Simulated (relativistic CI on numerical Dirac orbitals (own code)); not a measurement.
## Ac⁵⁵⁺: relativistic CI calculation

- system: Ac⁵⁵⁺.
- method: Dirac-Coulomb-Breit CI, KLI orbitals optimised for each configuration, model QED (radiative potential, 1s self-energy scaled to tabulated hydrogen-like ionisation energies) (relativistic CI on numerical Dirac orbitals, in-house)

**Results in brief**

- outcome: converged
- lowest level: 4s² 4p⁴ [(4p₃/₂)²] J = 2
- first excited level: 4s² 4p⁴ [(4p₃/₂)²] J = 0, 106,504 cm⁻¹
- ionisation energy: 3408.920 eV
- levels computed: 2773
- SCF iterations: 100
- hardware: 1 thread of Arm Neoverse N1, 16 GiB of memory available, shared host
- wall time: 3.9 s

**Notes**

To bear in mind: only a limited list of configurations is included, so lower levels can be missing; only lines among the lowest 200 of 2773 levels are drawn, so those from 4s 4p³ 4d², 4s² 4p² 4d 4f and 4s 4p⁴ 4f are incomplete.

**Input file**
```
atom Ac  Z=89  charge=55  electrons=34
nucleus A=227  rms_radius_fm=5.6697
hamiltonian dirac-coulomb  breit=on  qed=on  c_scale=1
orbitals kli  potential=per-configuration
slater_scale 1
correlation none
mixing on
configurations
  [Ar] 3d10 4s2 4p4
  [Ar] 3d10 4s 4p5
  [Ar] 3d10 4s2 4p3 4d
  [Ar] 3d10 4p6
  [Ar] 3d10 4s2 4p3 4f
  [Ar] 3d10 4s 4p4 4d
  [Ar] 3d10 4s 4p4 4f
  [Ar] 3d10 4s2 4p2 4d 4f
  [Ar] 3d10 4p5 4d
  [Ar] 3d10 4s 4p3 4d2
  [Ar] 3d10 4p5 4f
  [Ar] 3d10 4p4 4d2
  [Ar] 3d10 4p3 4d3
  [Ar] 3d10 4p3 4d2 4f
end
```

Launched within a batch (the task file carries these settings):
```bash
python <driver script> task.json out
```

The program writes its results to a structured record and prints no log; tables and figures of this report are taken from that record.

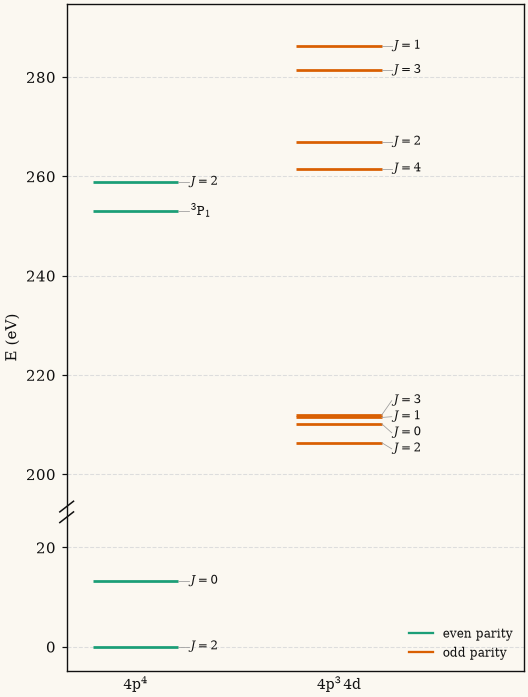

*Level diagram of Ac⁵⁵⁺.*

The lowest level is 4p⁴ [(4p₃/₂)²] J = 2. The first excited level, 4p⁴ [(4p₃/₂)²] J = 0, lies at 13.2 eV. The lowest level of opposite parity, 4p³ 4d [4p₃/₂ 4d₃/₂] J = 2, is at 206 eV. The levels are close to jj coupling (mean leading weight 51 % in LS and 99 % in jj).

```csv
Configuration,Level,E (eV)
4p⁴,[(4p₃/₂)²] J = 2,0
4p⁴,[(4p₃/₂)²] J = 0,13.20
4p³ 4d,[4p₃/₂ 4d₃/₂] J = 2,206.4
4p³ 4d,[4p₃/₂ 4d₃/₂] J = 0,210.2
4p³ 4d,[4p₃/₂ 4d₃/₂] J = 1,211.4
4p³ 4d,[4p₃/₂ 4d₃/₂] J = 3,211.9
4p⁴,³P₁,253.0
4p⁴,[4p₁/₂ (4p₃/₂)³] J = 2,258.8
4p³ 4d,[4p₃/₂ 4d₅/₂] J = 4,261.5
4p³ 4d,[4p₃/₂ 4d₅/₂] J = 2,266.9
4p³ 4d,[4p₃/₂ 4d₅/₂] J = 3,281.3
4p³ 4d,[4p₃/₂ 4d₅/₂] J = 1,286.2
```

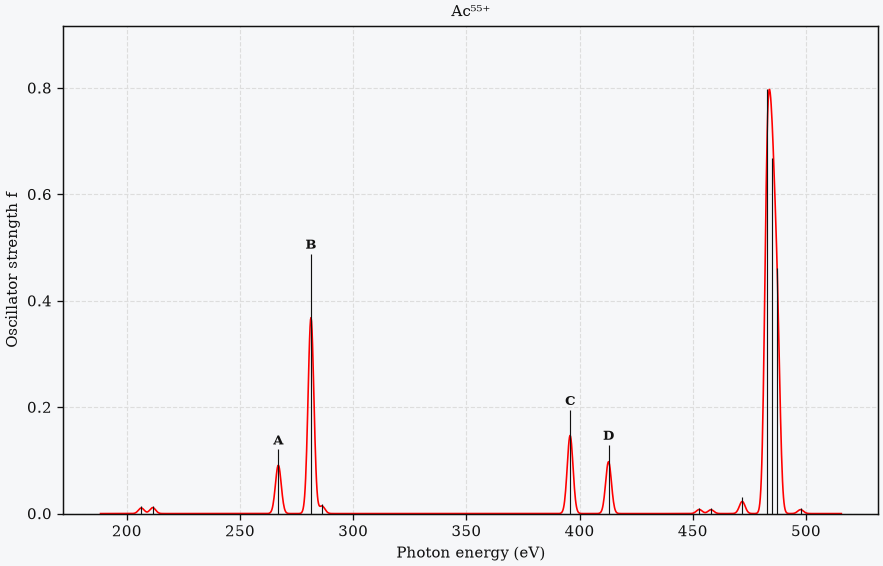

*Absorption lines from the lowest level (oscillator strengths f) for Ac⁵⁵⁺. The envelope is a Gaussian of full width 3 eV, scaled to the tallest stick.*

A: 4s² 4p³ 4d [4p₃/₂ 4d₅/₂] J = 2 ← 4s² 4p⁴ [(4p₃/₂)²] J = 2, 266.9 eV, f = 0.12; B: 4s² 4p³ 4d [4p₃/₂ 4d₅/₂] J = 3 ← 4s² 4p⁴ [(4p₃/₂)²] J = 2, 281.3 eV, f = 0.49; C: 4s 4p⁵ ³P°₂ ← 4s² 4p⁴ [(4p₃/₂)²] J = 2, 395.8 eV, f = 0.19; D: 4s 4p⁵ [4s (4p₃/₂)³] J = 1 ← 4s² 4p⁴ [(4p₃/₂)²] J = 2, 412.8 eV, f = 0.13. The strongest lettered line, B, lies in the soft X-ray region.
